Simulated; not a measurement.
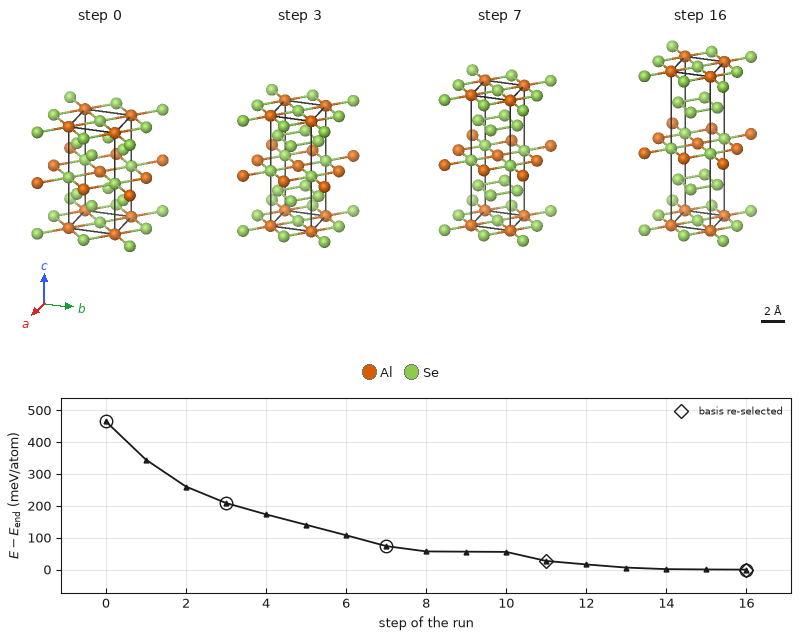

Frames of a relaxation of a crystal of AlSe3 (built on the TiAl3 (D0_22)_139 type) (coarse preliminary run), marked on the history of the run. The picture is a ball-and-stick view of the conventional cell (2 times the calculation's cell), seen from a free direction. Lengths and directions refer to the drawn axes.

Case: TiAl3 (D0_22) type (I4/mmm, No. 139).

All numbers below come from DFT PBE, scalar-relativistic, plane waves, PAW. (plane-wave cutoff 420 eV; k-point mesh 6 × 6 × 6; occupations gaussian; smearing width 0.1 eV; no spin polarisation; cell and atoms relaxed; force threshold 0.04 eV/Å; at most 70 steps)

### What happens along the run?

The atoms keep their places relative to the cell (all moves are under 0.005 Å). The drawn cell changes as follows: a = b 4.379 → 3.723 Å (−15.0 %), c 9.782 → 14.866 Å (+52.0 %); the volume changes by +9.8 %. Among the contacts that change: Se–Se 3.283 → 4.156 Å, Al–Se 3.097 → 2.632 Å, Se–Se 3.097 → 2.632 Å. The space group stays I4/mmm (No. 139). The energy falls by 465 meV per atom in 14 accepted moves (16 points after the start). All forces vanish by symmetry, so only the cell relaxes. The pressure goes from −7.19 to 0.03 GPa. The SCF was repeated twice at an unchanged geometry on a basis and grid sized afresh for the cell, which shifted the energy by 28.4 meV per atom at most. Energy changes below include the shifts from bases selected anew. From step 0 to 3: volume −15.7 %, energy −256 meV per atom. From step 3 to 7: volume +9.4 %, energy −135 meV per atom. From step 7 to 16: volume +19.1 %, energy −73.9 meV per atom.

A run of the PBE cell relaxation behind this (4 atoms in its input) needed 1.8 min of wall time on one thread of Arm Neoverse V1, with a peak memory of 0.48 GiB. Launch command: `dft run input.yaml --threads 1 --pin off --max-ram 2560MiB --backend cpu --events-out ev --progress --plain --runs-dir out`. The host was shared, and the program was a development build.
